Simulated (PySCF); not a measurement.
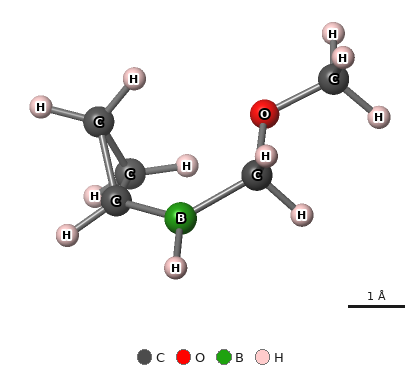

**Figure 1.** The input geometry (ball-and-stick view, seen at a tilt).

C₅H₁₁BO: NMR shielding calculation

- system: C₅H₁₁BO
- method: GIAO PBE0/pcSseg-1 NMR shielding, non-relativistic, gas phase (PySCF 2.14.0)

The geometry comes from this level: GFN2-xTB. It belongs to a series of runs on one base structure; here: constitutional isomer. Figures and captions count atoms from 1; the log counts them from 0 in places.

### Input
```
{"job": {"kind": "nmr", "xc": "PBE0", "basis": "pcSseg-1"}, "charge": 0, "multiplicity": 1}
C      2.598750     0.514736    -0.293439
O      1.217587     0.290642    -0.254289
C      0.860643    -1.052302    -0.541764
B     -0.686664    -1.393428    -0.530322
C     -1.814567    -0.384156    -0.274852
C     -1.715849     1.056009    -0.767861
C     -1.644526     0.790826     0.681825
H      3.128528    -0.106778     0.441732
H      3.012885     0.301624    -1.288722
H      2.756900     1.565662    -0.055313
H      1.268614    -1.329454    -1.530990
H      1.374845    -1.721861     0.171418
H     -0.944922    -2.517260    -0.751124
H     -2.829699    -0.771139    -0.296402
H     -0.804415     1.340024    -1.266915
H     -2.612619     1.489312    -1.185664
H     -0.684532     0.896547     1.158931
H     -2.489719     1.037313     1.307335
```

The first line tells a small driver script what to run in PySCF; the rest is the geometry in Å.

Run as:
```bash
OMP_NUM_THREADS=1 python <driver script> task.json out
```

### The program's output
```
coarse grid: 14424 points
cycle   1  E = -296.6555574195  dE =  7.859e-01  |g| = 5.699e-01  |ddm| = 3.527e+00
cycle   2  E = -296.5923158948  dE =  6.324e-02  |g| = 8.222e-01  |ddm| = 1.261e+00
cycle   3  E = -296.7252040572  dE = -1.329e-01  |g| = 7.994e-02  |ddm| = 8.085e-01
cycle   4  E = -296.7262476979  dE = -1.044e-03  |g| = 3.136e-02  |ddm| = 7.446e-02
cycle   5  E = -296.7264674891  dE = -2.198e-04  |g| = 7.757e-03  |ddm| = 2.946e-02
cycle   6  E = -296.7264801524  dE = -1.266e-05  |g| = 1.926e-03  |ddm| = 7.146e-03
cycle   7  E = -296.7264811118  dE = -9.594e-07  |g| = 2.470e-04  |ddm| = 1.931e-03
final grid: 137552 points
cycle   8  E = -296.7773955424  dE = -4.007e-05  |g| = 1.204e-02  |ddm| = 3.034e-02
cycle   9  E = -296.7773748845  dE =  2.066e-05  |g| = 1.616e-02  |ddm| = 1.807e-02
cycle  10  E = -296.7774259945  dE = -5.111e-05  |g| = 1.420e-03  |ddm| = 1.019e-02
cycle  11  E = -296.7774264280  dE = -4.335e-07  |g| = 2.156e-04  |ddm| = 1.454e-03
cycle  12  E = -296.7774264364  dE = -8.353e-09  |g| = 8.514e-05  |ddm| = 2.644e-04
cycle  13  E = -296.7774264381  dE = -1.711e-09  |g| = 1.966e-05  |ddm| = 8.071e-05
cycle  14  E = -296.7774264382  dE = -9.595e-11  |g| = 4.283e-06  |ddm| = 2.010e-05
```

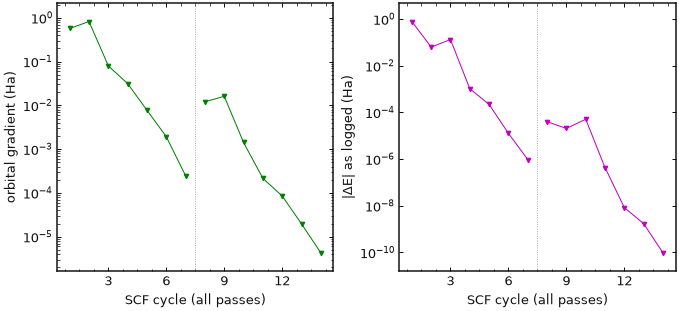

**Figure 2.** Convergence of the self-consistent field: orbital gradient and size of the energy change against the SCF cycle. The dotted line marks the change from a coarse to the final integration grid. The first 7 cycles use a coarse grid, the final grid takes over at cycle 8, and the field converges after 14 cycles in all.

```
converged SCF energy = -296.7774264382

GIAO shielding tensors (ppm)
atom      isotropic    diamagn.    paramagn.     s11        s22        s33       span
  0 C      123.644     242.813    -119.168     92.979     94.383    183.571     90.591
  1 O      324.172     400.454     -76.282    314.688    318.457    339.370     24.682
  2 C      105.092     248.672    -143.580     74.860     82.443    157.975     83.115
  3 B       19.223     189.364    -170.140    -59.399     -2.104    119.173    178.572
  4 C      171.178     253.525     -82.347    114.535    180.548    218.453    103.918
  5 C      173.715     252.773     -79.058    151.393    172.916    196.835     45.442
  6 C      173.912     251.004     -77.093    151.403    173.059    197.273     45.870
  7 H       28.625      28.728      -0.104     24.833     26.312     34.729      9.895
  8 H       28.621      28.402       0.218     24.791     26.367     34.705      9.914
  9 H       27.946      29.090      -1.144     23.623     25.818     34.397     10.774
 10 H       27.848      30.170      -2.322     24.938     25.322     33.283      8.345
 11 H       27.778      30.651      -2.873     24.727     25.289     33.319      8.592
 12 H       24.326      29.612      -5.287     19.782     26.476     26.719      6.937
 13 H       30.694      30.927      -0.232     24.101     27.350     40.631     16.530
 14 H       30.119      33.007      -2.888     22.877     28.596     38.886     16.009
 15 H       30.698      30.121       0.577     24.953     26.558     40.584     15.631
 16 H       29.982      33.006      -3.024     22.578     28.466     38.902     16.325
 17 H       30.720      30.173       0.546     24.974     26.574     40.610     15.636
```

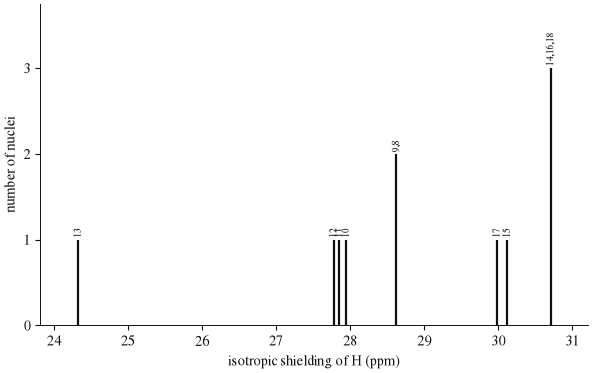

**Figure 3.** Isotropic shieldings of the hydrogen nuclei in this fixed geometry, labelled by atom number; shielding grows to the right, so chemical shift grows to the left. The least shielded is H13 (24.3 ppm), the most shielded H18 (30.7 ppm).

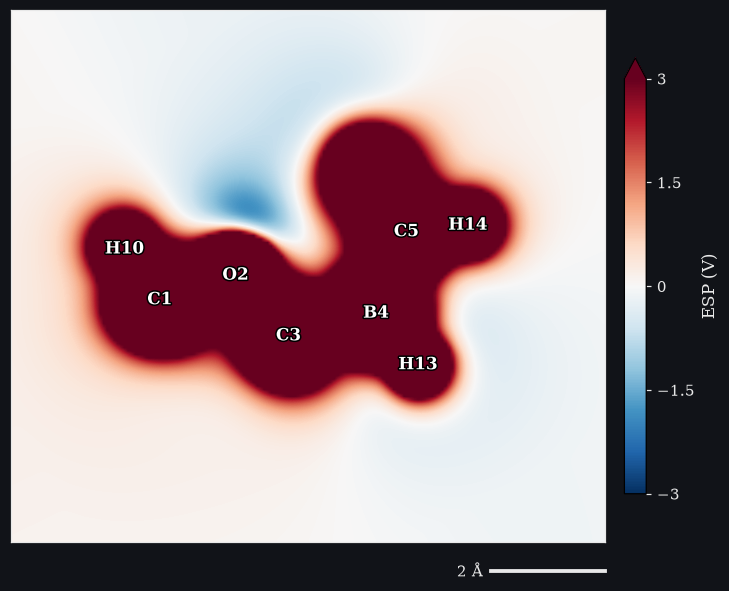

**Figure 4.** Molecular electrostatic potential on the plane of atoms O2, C1 and H10. The section cuts through C, O, B and H sites.

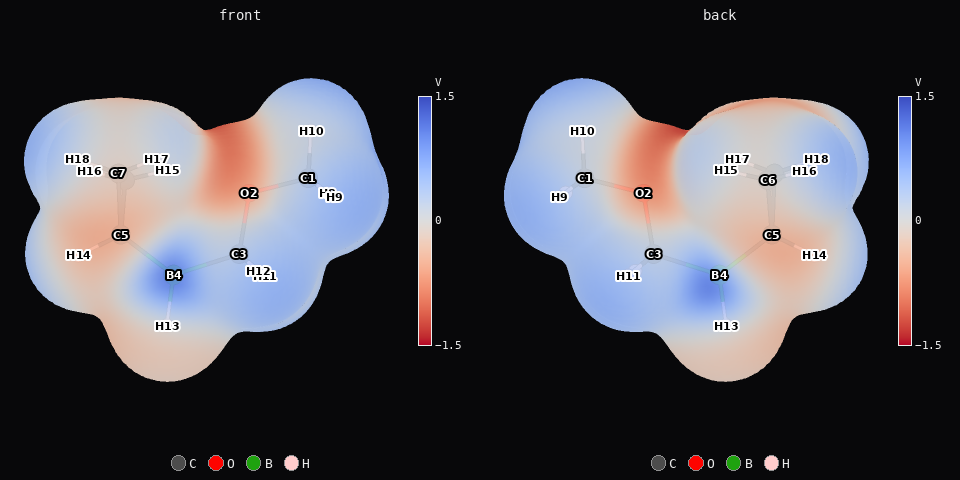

**Figure 5.** The electrostatic potential painted on the density surface at 0.002 e/bohr³, seen face on and from behind; the colour scale runs from red (negative) to blue (positive). Its dipole moment is 0.89 D.

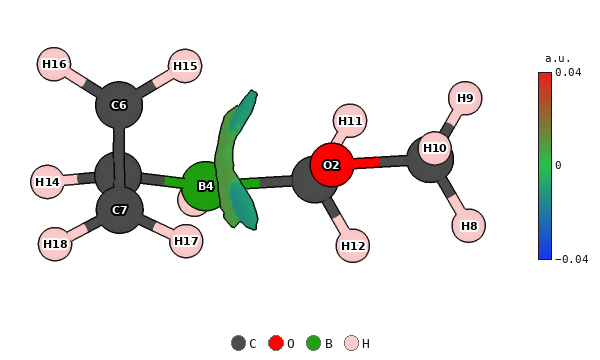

**Figure 6.** Non-covalent interaction (NCI) plot: the surface where the reduced density gradient is 0.5, for densities under 0.05 a.u., coloured by sign(λ₂)ρ; seen from the side.

### Key numbers

```json
{"quantity": "outcome", "value": "converged"}
{"quantity": "total energy", "value": "−296.777426 hartree"}
{"quantity": "HOMO", "value": "−7.36 eV"}
{"quantity": "LUMO", "value": "−0.69 eV"}
{"quantity": "dipole moment", "value": "0.89 D"}
{"quantity": "isotropic shielding, C", "value": "105.1 to 173.9 ppm"}
{"quantity": "isotropic shielding, O", "value": "324.2 ppm"}
{"quantity": "isotropic shielding, B", "value": "19.2 ppm"}
{"quantity": "isotropic shielding, H", "value": "24.3 to 30.7 ppm"}
{"quantity": "hardware", "value": "1 CPU thread, shared host"}
{"quantity": "wall time", "value": "32 s"}
{"quantity": "peak memory", "value": "0.78 GiB"}
```

Hardware: one thread of Arm Neoverse V2. The machine was shared with other jobs.
